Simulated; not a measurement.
# HfS2/HfS2 (1T multilayer): band gap by G0W0 on PBE

How far does one-shot GW move the PBE gap of HfS2/HfS2 (1T multilayer)?

Calculated with an electronic-structure code; PBE, then G0W0 on it, plane waves, PAW.

## 1. The structure

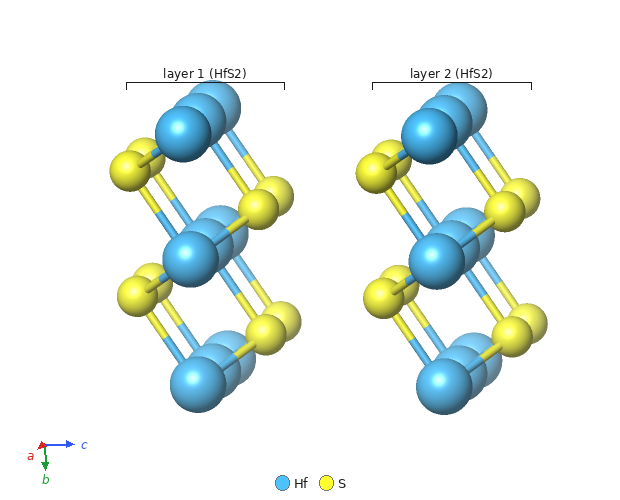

Start, viewed from the side, with the c axis across the page; hafnium blue, sulfur yellow. 2×2×1 cells are drawn. Some periodic images of atoms are drawn too.

The cell holds 6 atoms: 2 Hf and 4 S. Cell: a = 3.640 Å, b = 3.640 Å, c = 44.800 Å, α = 90.0°, β = 90.0°, γ = 120.0°. Regions: layer 1 (HfS2), 3 atoms (1 Hf and 2 S); layer 2 (HfS2), 3 atoms (1 Hf and 2 S). Vacuum lies along c.

The start is a generated structure, not a measured one. At the settings of the band run the largest force is still 0.09 eV/Å. Spin-orbit coupling is left out unless a step names it. The Coulomb interaction is cut off across the vacuum.

## 2. Relaxing the structure

Gaps follow bond lengths, so the structure is brought to rest first.

This step: DFT, PBE-D3(BJ), plane waves, PAW; PAW set soft_1.

Contents of input.yaml:

```yaml
crystal:
  lattice:
    - [3.64, 0.0, 0.0]
    - [-1.82, 3.1523324698, 0.0]
    - [0.0, 0.0, 44.8]
  atoms:
    - { symbol: Hf, position: [0.0, 0.0, 0.4341517857] }
    - { symbol: S, position: [0.3333333333, 0.6666666667, 0.4665178572] }
    - { symbol: S, position: [0.6666666667, 0.3333333333, 0.4017857142] }
    - { symbol: Hf, position: [0.0, 0.0, 0.5658482143] }
    - { symbol: S, position: [0.3333333333, 0.6666666667, 0.5982142858] }
    - { symbol: S, position: [0.6666666667, 0.3333333333, 0.5334821428] }
  periodic: [true, true, false]
kpoints:
  mp_grid: { grid: [6, 6, 1] }
hamiltonian:
  xc: pbe
  dispersion: d3bj
  pseudopotentials: { kind: paw, paw: { folder: soft_1 } }
scf:
  occupations: { method: fermi_dirac, width: 0.02 }
relax:
  f_tol: 0.01
  max_steps: 100
  cell: {}
```

The run is started by

```
dft run input.yaml --threads 3 --pin off --max-ram 92160MiB --backend cuda --events-out ev --progress --plain --runs-dir out --devices 1 --max-vram 13GiB
```

Numbers of over 12 decimals in the logs are rounded to 6 here.

What it wrote:

```text
GPUs: using 1 of 1 available (devices: 1).
Engine: dft, x86_64-unknown-linux-gnu
Pseudopotentials: kind: paw
Pseudopotential: Hf, paw, valence charge 26, recommended cutoff 420 eV (normal), soft_1/Hf.paw
Pseudopotential: S, paw, valence charge 6, recommended cutoff 420 eV (normal), soft_1/S.paw
Functional definition: PBE
  parameter kappa = 0.804
  parameter beta = 0.066725
  exchange = pbe_x(kappa = kappa, mu = beta*pi^2/3)
  correlation = pbe_c(beta = beta)
device memory: the entry about to start is reckoned to put 4.6 GiB on a device that reports 50.1 GiB free (of which the cap on the GPU budget leaves the run 13.0 GiB)
GPU FFT provider: cuFFT
GPU libraries: cuBLAS 13.8.2, cuFFT 12.4.0, cuSOLVER 12.3.4
Crystal: 6 atoms, lattice volume = 514.057 Å³
Basis set: ecut = 420 eV, 9893 PW (Γ), exchange–correlation on 50×50×600 points (8 copies of the dense FFT grid, shifted against one another)
Bands: 46, of which v1, the nominal top of the filled ones, is band 38 counted from 1 (37 counted from 0)
Symmetry: 12 space group operations
Space group: P-3m1 (ITA 164), of the structure as read, at distance tolerance 8.0e-5 Å
k-points: 7 of 36
Non-local potential: Hf, projectors of the file, l = 0: 3, l = 1: 2, l = 2: 2, l = 3: 3
Non-local potential: S, projectors of the file, l = 0: 2, l = 1: 2, l = 2: 1
PAW form: soft (Blöchl's): semilocal exchange-correlation on the pseudo side does not see the compensation charge
PAW one-centre angular grid: Hf, 590 points (default); XC on 64 Gauss nodes
PAW one-centre angular grid: S, 110 points (default); XC on 64 Gauss nodes
Initial density: superposition of atomic densities (neutral atoms: chi_scale 0, normalization atom)
Initial wavefunctions: pseudopotential atomic-orbital guess
GPU buffer pool allocated for 187500 grid points (all kernels)
GPU transforms: local potential and band sums: pruned to the plane-wave sphere, on 25×25×300
Functional: x = pbe(κ = 0.804, μ = 0.219515), c = pbe(β = 0.066725)
SCF iter   1: F=—  HF=-35065.490475 eV  |F-HF|=—  |Δ(HF+E_count)|=         —  Δρ=2.73e-2  dr2=6.25e0  ethr=3.10e-3  ⟨swp⟩=16.4  Hψ=2105  notcnv=0
preconditioner: auto → Resta (q_TF=auto, 1.984 Å⁻¹)  ε∞=2.2  [insulator: Δε(μ)=2.195 eV  Ē_g=11.534 eV  σ=0.020 eV  W_gap=1.00  n_scr=28 (ndim 8)  ℏωp=12.7 eV  f_vac=0.724  D(μ)=0.00/eV (n_scr^D=0)  ε∞_Penn≈2.2  vacuum switching on, ρ_ref=9.6e-3 e/Å³]
SCF iter   2: F=—  HF=-35063.804948 eV  |F-HF|=—  |Δ(HF+E_count)|=    1.69e0  Δρ=1.07e-2  dr2=7.13e-1  ethr=3.10e-3  ⟨swp⟩=4.6  Hψ=815  notcnv=0  defer=16
SCF iter   3: F=—  HF=-35063.691906 eV  |F-HF|=—  |Δ(HF+E_count)|=   1.13e-1  Δρ=5.48e-3  dr2=1.48e-1  ethr=9.38e-4  ⟨swp⟩=4.0  Hψ=705  notcnv=0  defer=16
SCF iter   4: F=—  HF=-35063.682472 eV  |F-HF|=—  |Δ(HF+E_count)|=   9.43e-3  Δρ=2.33e-3  dr2=1.59e-2  ethr=1.95e-4  ⟨swp⟩=4.3  Hψ=825  notcnv=0  defer=16
SCF iter   5: F=—  HF=-35063.686565 eV  |F-HF|=—  |Δ(HF+E_count)|=   4.09e-3  Δρ=3.28e-4  dr2=8.10e-4  ethr=2.10e-5  ⟨swp⟩=2.1  Hψ=604  notcnv=0  defer=16
SCF iter   6: F=—  HF=-35063.686007 eV  |F-HF|=—  |Δ(HF+E_count)|=   5.58e-4  Δρ=1.56e-4  dr2=3.47e-4  ethr=1.07e-6  ⟨swp⟩=3.1  Hψ=794  notcnv=0  defer=16
SCF iter   7: F=—  HF=-35063.686115 eV  |F-HF|=—  |Δ(HF+E_count)|=   1.08e-4  Δρ=9.28e-5  dr2=1.70e-4  ethr=4.56e-7  ⟨swp⟩=3.0  Hψ=466  notcnv=0  defer=16
SCF iter   8: F=—  HF=-35063.686187 eV  |F-HF|=—  |Δ(HF+E_count)|=   7.26e-5  Δρ=4.02e-5  dr2=3.04e-5  ethr=2.23e-7  ⟨swp⟩=2.6  Hψ=504  notcnv=0  defer=16
SCF iter   9: F=—  HF=-35063.686350 eV  |F-HF|=—  |Δ(HF+E_count)|=   1.62e-4  Δρ=1.97e-5  dr2=2.44e-6  ethr=4.01e-8  ⟨swp⟩=2.4  Hψ=573  notcnv=0  defer=16
SCF iter  10: F=—  HF=-35063.686351 eV  |F-HF|=—  |Δ(HF+E_count)|=   1.10e-6  Δρ=1.46e-5  dr2=9.83e-7  ethr=3.21e-9  ⟨swp⟩=3.1  Hψ=733  notcnv=0  defer=16
SCF iter  11: F=-35063.686350 eV  HF=-35063.686350 eV  |F-HF|=8.92e-8  |Δ(HF+E_count)|=   4.23e-7  Δρ=5.13e-6  dr2=9.30e-8  ethr=1.32e-10  ⟨swp⟩=5.9  Hψ=1969  notcnv=0
SCF 1 converged in 11 iterations: F = -35063.686350 eV  dr2 = 9.30e-8
  greatest PAW one-centre occupation: 0.999 electrons in one spin orbital (limit 2), on the Hf atom at site 3 (counted from 0), in its partial waves of l = 0
relax step   1: F+E_penalty+E_count = -35063.68635028 eV  Δ(F+E_penalty+E_count) = +0.000e0 eV  max|allowed force component| = 6.925e-2 eV/Å  Δτ_max = 0.0000 Å  P = -1.606 N/m  Ω = 514.057 Å³  fix = [c, alpha, beta]  reactions: c -0.000 N/m  (11 SCF iters, dr2 threshold 1.00e-7 eV, accepted)
[...]
relax step   2: F+E_penalty+E_count = -35063.67766620 eV  Δ(F+E_penalty+E_count) = +8.684e-3 eV  max|allowed force component| = 1.487e-1 eV/Å  Δτ_max = 0.1775 Å  P = +0.428 N/m  Ω = 504.736 Å³  energy of the carried Pulay correction = +4.940e-4 eV  fix = [c, alpha, beta]  (9 SCF iters, dr2 threshold 6.00e-7 eV, rejected (line search))
[...]
relax step   3: F+E_penalty+E_count = -35063.68934830 eV  Δ(F+E_penalty+E_count) = -2.998e-3 eV  max|allowed force component| = 1.958e-1 eV/Å  Δτ_max = 0.0166 Å  P = +1.433 N/m  Ω = 503.754 Å³  energy of the carried Pulay correction = +5.467e-4 eV  fix = [c, alpha, beta]  reactions: c +0.000 N/m  (13 SCF iters, accepted)
[...]
relax step   4: F+E_penalty+E_count = -35063.69679232 eV  Δ(F+E_penalty+E_count) = -7.444e-3 eV  max|allowed force component| = 5.399e-3 eV/Å  Δτ_max = 0.0384 Å  P = +0.005 N/m  Ω = 507.265 Å³  energy of the carried Pulay correction = +3.591e-4 eV  fix = [c, alpha, beta]  reactions: c +0.000 N/m  (7 SCF iters, dr2 threshold 6.00e-7 eV, accepted)
[...]
relax step   5: F+E_penalty+E_count = -35063.69691541 eV  Δ(F+E_penalty+E_count) = -1.231e-4 eV  max|allowed force component| = 9.448e-4 eV/Å  Δτ_max = 0.0123 Å  P = -0.016 N/m  Ω = 507.474 Å³  energy of the carried Pulay correction = +3.480e-4 eV  fix = [c, alpha, beta]  reactions: c -0.000 N/m  (11 SCF iters, accepted)
[...]
relax step   6: F+E_penalty+E_count = -35063.69655978 eV  Δ(F+E_penalty+E_count) = +3.556e-4 eV  max|allowed force component| = 7.864e-4 eV/Å  Δτ_max = 0.0000 Å  P = -0.018 N/m  Ω = 507.474 Å³  fix = [c, alpha, beta]  reactions: c -0.000 N/m  stress off target by 1.81e-2 N/m on what of the cell is left free  SCF on the basis re-selected at this cell (its energy is not comparable with the rows above)  (9 SCF iters)
basis re-selected at this cell: Δ(F+E_penalty+E_count) = +3.556e-4 eV, ΔP = -0.002 N/m vs the last step (what re-selecting the basis moved, of the pressure what is left beyond the Pulay correction that the steps carried, after the strain that the cell walked since its last selection, with what the two solves' SCF thresholds leave and, on support functions, any second-order correction that the steps lacked; it is no m [...]
SCF converged after 9 iterations
Free energy (F): -35063.696560 eV
Harris-Foulkes:  -35063.696560 eV  (|F-HF|=8.00e-11)
Internal energy: -35063.696560 eV  (E = F + TS)
E sigma→0 (E₀):  -35063.696560 eV
Fermi energy:    -5.755080 eV
--- Per-component energies (eV) ---
  E_band       = -1580.698209
  E_kinetic    = 1232.901724
  E_local      = -373213.446955  (includes V_loc(G=0)·N_el)
  E_nonlocal   = 260.162893
  E_hartree    = 185568.444951
  E_xc         = -888.015681
  E_vxc        = -839.398393  (∫ρ·V_xc dr)
  E_paw        = -17829.691364  (= ΣΔE_a)
  E_vpaw       = -157.808239  (= ΣTr[D̂ρ^β])
  E_aug_tail   = 0.000165  (compensation charges beyond the density's cutoff)
  E_ewald      = 169807.631985
  E_disp       = -1.684277  (pairwise vdW)
  E_smearing   = -0.000000  (= −TS)
  E_closure    = -0.000000  (closes the sum)
  Σ components = -35063.696560   (vs F -35063.696560, Δ=0.00e0)
--- Forces (eV/Å), atoms counted from 1 ---
  atom   1  Hf    -0.00000000     0.00000000     0.00049431
  atom   2  S      0.00000000     0.00000000    -0.00078642
  atom   3  S      0.00000000    -0.00000000     0.00038533
  atom   4  Hf     0.00000000    -0.00000000    -0.00049431
  atom   5  S      0.00000000     0.00000000    -0.00038533
  atom   6  S      0.00000000    -0.00000000     0.00078642
  max |Σ_I F_I| component: 1.85e-17 eV/Å
--- 2D stress c σ (N/m, compression-positive) ---
       -0.018081       0.000000      -0.000000
        0.000000      -0.018081      -0.000000
       -0.000000      -0.000000      -0.000000
  P = ½ c Tr σ = -0.0181 N/m
--- Band table (eV; the first three rows and the last of 7) ---
  k-point 0: bands = [... 34 lower, -6.4060, -6.4060, -6.3206, -6.3206, -4.3107, -4.3107, -4.2834, -4.2834, ... 4 higher]
  k-point 1: bands = [... 34 lower, -7.0803, -7.0085, -6.8931, -6.5506, -4.4491, -4.4262, -3.5250, -3.5141, ... 4 higher]
  k-point 2: bands = [... 34 lower, -7.5052, -7.4747, -7.3372, -7.0428, -4.9864, -4.9189, -2.6256, -2.5732, ... 4 higher]
  k-point 6: bands = [... 34 lower, -8.3466, -8.1518, -8.1518, -8.0210, -3.5916, -3.4826, -2.8496, -2.8496, ... 4 higher]
--- Relaxed structure (5 steps of the walk, 4 accepted, 1 SCFs on fresh bases) ---
  F+E_penalty+E_count = -35063.69655978 eV   max|allowed force component| = 7.864e-4 eV/Å   (the final SCF, on the basis selected at the relaxed cell)
  cell:  # Å, volume = 507.4738 Å³
    - [3.616617, 0, 0]
    - [-1.808308, 3.132082, 0]
    - [0, 0, 44.8]
  atoms:
    - { symbol: Hf, position: [3.4214353675993547e-19, 6.842870735198735e-19, 0.435453] }
    - { symbol: S, position: [0.333333, 0.666667, 0.467866] }
    - { symbol: S, position: [0.666667, 0.333333, 0.402975] }
    - { symbol: Hf, position: [-3.421435367599381e-19, -6.842870735198731e-19, 0.564547] }
    - { symbol: S, position: [0.333333, 0.666667, 0.597025] }
    - { symbol: S, position: [0.666667, 0.333333, 0.532134] }
```

Wall time 16 s (1 × NVIDIA H100 80GB HBM3 (shared by 6 runs) with 3 threads of AMD EPYC 7R13 (Zen 3), shared host); peak memory 1 GiB.

Relaxation path:

```
step  energy less that of the first step (eV)  largest force component (eV/Å)  volume (Å³)
   1                                   0.0000                          0.0693       514.06
   2                                   0.0087                          0.1487       504.74
   3                                  -0.0030                          0.1958       503.75
   4                                  -0.0104                          0.0054       507.26
   5                                  -0.0106                          0.0009       507.47
  6*                                  -0.0102                          0.0008       507.47
```

Relaxation steps marked * repeat the geometry before them on a plane-wave basis chosen anew for their cell, so energy and pressure can jump there. Relaxation step 2 was tried and not accepted.

Forces are held to the 12 operations that the run works with; a distortion that breaks them can't arise in this run.

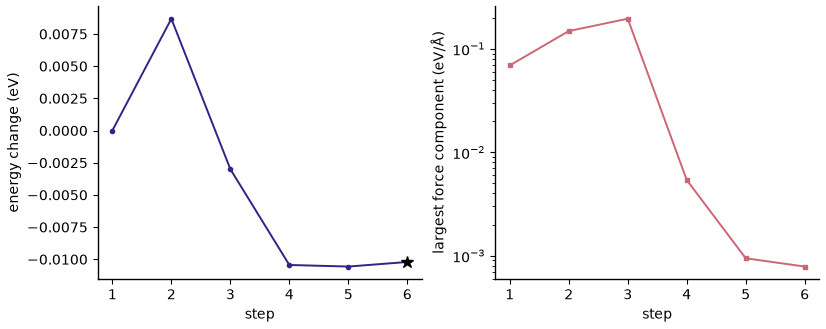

Energy and largest force along the relaxation. Stars mark steps on a basis chosen anew.

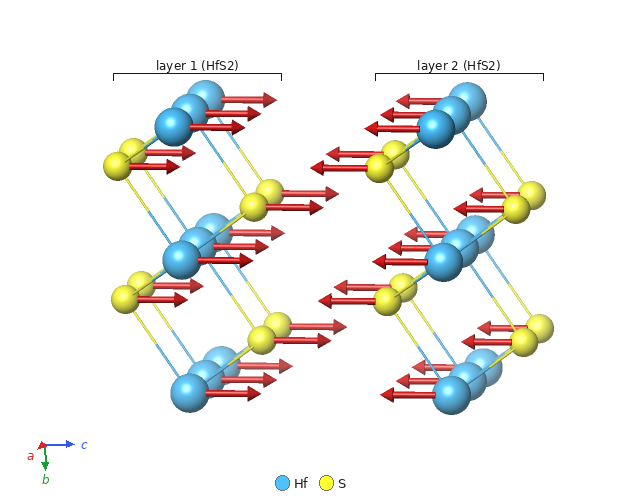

Displacements in the relaxation, exaggerated, measured against the changing cell; the longest in the cell stands for 0.06 Å. 2×2×1 cells are drawn. Some periodic images of atoms are drawn too.

```csv
cell as run,before,after,change
a (Å),3.640,3.617,-0.6 %
b (Å),3.640,3.617,-0.6 %
```

The atoms that moved most (Å, along periodic axes as changes of fractional coordinates times the final cell, across vacuum about the mean position):

```csv
atom,dx,dy,dz,length
S6,0.000,0.000,-0.060,0.060
S2,0.000,0.000,0.060,0.060
Hf4,0.000,0.000,-0.058,0.058
Hf1,0.000,0.000,0.058,0.058
S3,0.000,0.000,0.053,0.053
S5,0.000,0.000,-0.053,0.053
```

The relaxed structure:

```xyz
6
Lattice="3.6166 0.0000 0.0000 -1.8083 3.1321 0.0000 0.0000 0.0000 44.8000" Properties=species:S:1:pos:R:3
Hf    0.0000    0.0000   19.5083
S     0.0000    2.0881   20.9604
S     1.8083    1.0440   18.0533
Hf    0.0000    0.0000   25.2917
S     0.0000    2.0881   26.7467
S     1.8083    1.0440   23.8396
```

## 3. Bands along the symmetry lines

The cheap functional maps the bands first; the places of the edges decide which points the dearer methods must see.

This step: DFT, PBE, plane waves, PAW; PAW set soft_1.

The cell differs from the one that the last finished run ended in (c 44.800 → 40.600 Å).

Contents of input.yaml:

```yaml
crystal:
  lattice:
    - [3.616616676, 0.0, 0.0]
    - [-1.808308338, 3.1320819172, 0.0]
    - [0.0, 0.0, 40.6]
  atoms:
    - { symbol: Hf, position: [0.0, 0.0, 0.4287755738] }
    - { symbol: S, position: [0.3333333333, 0.6666666667, 0.4645419656] }
    - { symbol: S, position: [0.6666666667, 0.3333333333, 0.3929381299] }
    - { symbol: Hf, position: [0.0, 0.0, 0.5712244262] }
    - { symbol: S, position: [0.3333333333, 0.6666666667, 0.6070618701] }
    - { symbol: S, position: [0.6666666667, 0.3333333333, 0.5354580344] }
  periodic: [true, true, false]
kpoints:
  mp_grid: { grid: [6, 6, 1] }
  band_path:
    path:
      - [0, 0, 0]
      - [0.5, 0, 0]
      - [0.3333333333333, 0.3333333333333, 0]
      - [0, 0, 0]
    npoints: 10
hamiltonian:
  xc: pbe
  pseudopotentials: { kind: paw, paw: { folder: soft_1 } }
scf:
  occupations: { method: fermi_dirac, width: 0.02 }
  n_extra_bands: 6
output:
  eigenvalues: true
  forces: true
  stress: true
  write_density: true
  write_potential: true
  elf: true
  volumetric_format: npy
```

What it wrote:

```text
[...]
GPUs: using 1 of 1 available (devices: 1).
[...]
GPU FFT provider: cuFFT
GPU libraries: cuBLAS 13.8.2, cuFFT 12.4.0, cuSOLVER 12.3.4
Crystal: 6 atoms, lattice volume = 459.898 Å³
Basis set: ecut = 420 eV, 8871 PW (Γ), exchange–correlation on 50×50×576 points (8 copies of the dense FFT grid, shifted against one another)
Bands: 44, of which v1, the nominal top of the filled ones, is band 38 counted from 1 (37 counted from 0)
Symmetry: 12 space group operations
[...]
k-points: 7 of 36
[...]
GPU buffer pool allocated for 180000 grid points (all kernels)
[...]
SCF iter   1: F=—  HF=-35063.767754 eV  |F-HF|=—  |Δ(HF+E_count)|=         —  Δρ=2.86e-2  dr2=6.04e0  ethr=3.10e-3  ⟨swp⟩=18.0  Hψ=2050  notcnv=0
[...]
SCF iter  10: F=-35062.012289 eV  HF=-35062.012289 eV  |F-HF|=1.24e-10  |Δ(HF+E_count)|=   5.64e-7  Δρ=2.54e-6  dr2=3.34e-8  ethr=1.32e-10  ⟨swp⟩=29.7  Hψ=4197  notcnv=0
SCF 1 converged in 10 iterations: F = -35062.012289 eV  dr2 = 3.34e-8
  Residual-converged pass: ⟨swp⟩=1.0  Hψ=336  notcnv=0  max |occ|·‖R‖ = 7.0e-9 eV (tolerance 1.0e-8 eV)  dr2=3.34e-8  dr2_onsite=2.91e-8  max |Δocc| = 2.8e-23
[...]
NSCF: frozen V_eff on 31 k-points
SCF converged after 10 iterations
Free energy (F): -35062.012289 eV
[...]
Internal energy: -35062.012289 eV  (E = F + TS)
E sigma→0 (E₀):  -35062.012289 eV
Fermi energy:    -5.755256 eV
[...]
--- Forces (eV/Å), atoms counted from 1 ---
  atom   1  Hf    -0.00000000    -0.00000000    -0.07564659
  atom   2  S     -0.00000000    -0.00000000    -0.02875365
  atom   3  S      0.00000000     0.00000000    -0.08633624
  atom   4  Hf     0.00000000     0.00000000     0.07564659
  atom   5  S      0.00000000    -0.00000000     0.08633624
  atom   6  S      0.00000000     0.00000000     0.02875365
  max |Σ_I F_I| component: 2.08e-17 eV/Å
--- 2D stress c σ (N/m, compression-positive) ---
        2.558859      -0.000000       0.000000
       -0.000000       2.558859       0.000000
        0.000000       0.000000       0.000000
  P = ½ c Tr σ = 2.5589 N/m
--- Band table (eV; the first three rows and the last of 7) ---
  k-point 0: bands = [... 34 lower, -6.4062, -6.4062, -6.3208, -6.3208, -4.3109, -4.3109, -4.2836, -4.2836, ... 2 higher]
  k-point 1: bands = [... 34 lower, -7.0805, -7.0087, -6.8933, -6.5508, -4.4493, -4.4264, -3.5252, -3.5143, ... 2 higher]
  k-point 2: bands = [... 34 lower, -7.5054, -7.4749, -7.3374, -7.0430, -4.9866, -4.9191, -2.6258, -2.5734, ... 2 higher]
  k-point 6: bands = [... 34 lower, -8.3467, -8.1519, -8.1519, -8.0211, -3.5918, -3.4828, -2.8498, -2.8498, ... 2 higher]
```

The job ended after 6.2 s (1 × NVIDIA H100 80GB HBM3 (shared by 6 runs) with 3 threads; peak memory 1.1 GiB; 9.7 s of CPU time).

Reading the cycles: dr2 is the Hartree energy of the density residual (eV), the measure of convergence; HF is the Harris–Foulkes estimate of the energy, which meets the free energy F at convergence.

Numbers from this step:

```
filled bands                    : 38
gap                             : 1.139 eV
valence top at                  : Γ
conduction bottom at            : M
least direct gap                : 2.001 eV
cell height                     : 40.60 Å
thickness between outer atoms   : 8.693 Å
ionisation potential (top face) : 6.321 eV
electron affinity (top face)    : 5.181 eV
```

The gap is indirect, with the least direct gap 0.86 eV higher.

The electronic bands at the labelled points (eV, zero at the top of the highest nominally filled band):

```csv
point,band 35,band 36,band 37,band 38,band 39,band 40,band 41,band 42
Γ,-0.09,-0.09,0.00,0.00,2.01,2.01,2.04,2.04
M,-1.64,-1.17,-1.05,-1.02,1.14,1.21,4.13,4.14
K,-2.03,-1.83,-1.83,-1.70,2.73,2.84,3.47,3.47
Γ,-0.09,-0.09,0.00,0.00,2.01,2.01,2.04,2.04
```

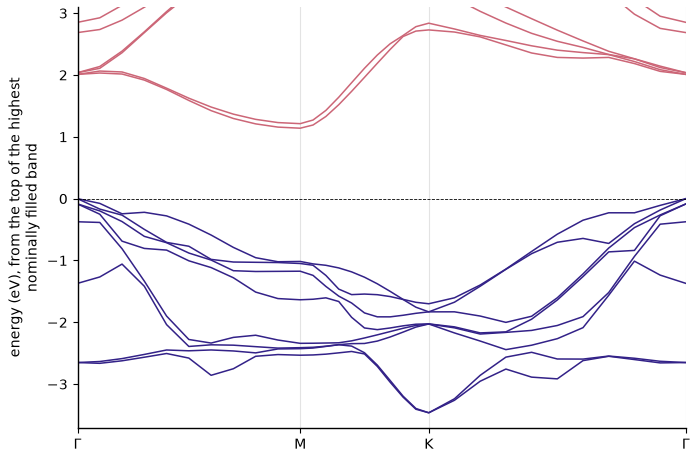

Electronic bands along the path; lines of filled and empty bands in two colours.

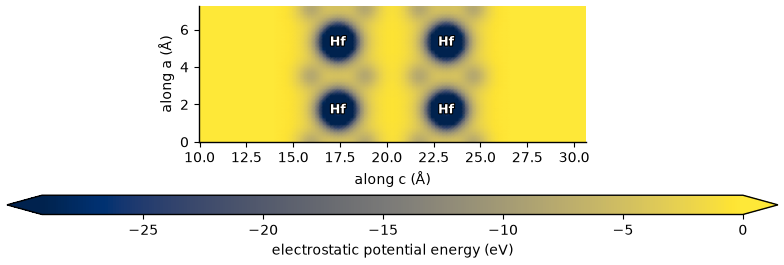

Electrostatic potential energy in the ca plane at fractional y = 0.000, with atoms of Hf within 0.2 Å of it. With pseudopotentials it is smooth inside the atoms' cores, unlike the true potential. The map starts off the cell's origin, so that atoms lie inside it. The far vacuum is left out of the map.

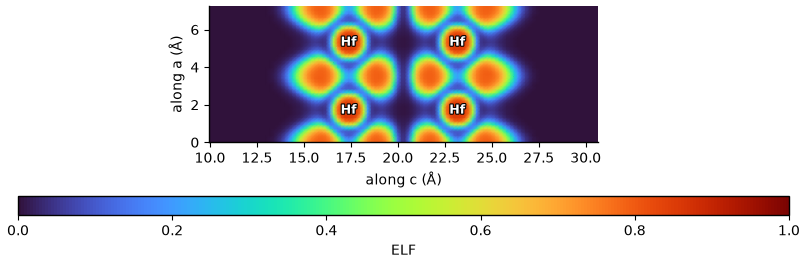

ELF in the ca plane at fractional y = 0.000, with atoms of Hf within 0.2 Å of it. It is the smooth field of the valence electrons, not physical close to the nuclei. The map starts off the cell's origin, so that atoms lie inside it. The far vacuum is left out of the map.

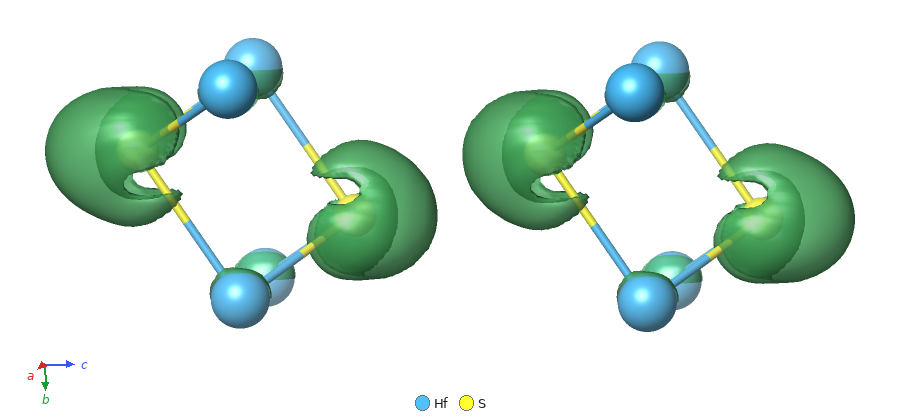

Surface of ELF = 0.84.

[end of part 1 of 2]

[Paths, hosts, dates, memory and timing lines, banners, echoed tables and standing remarks are left out of the program output.]

[Logs are printed without paths, hosts, clocks, repeated set-up lines and the standing remarks that a program may print on its own settings, such as how far it seeks lower states.]

[Runs of the session that timed out or met a known fault of the program may be left out.]

[Cells called generated may have been cut or substituted from an entry of the Crystallography Open Database or the Materials Project.]

[Hosts, paths, dates, database ids (printed as entryN), source tags and the programs' standing remarks are cut or masked in the printed files.]
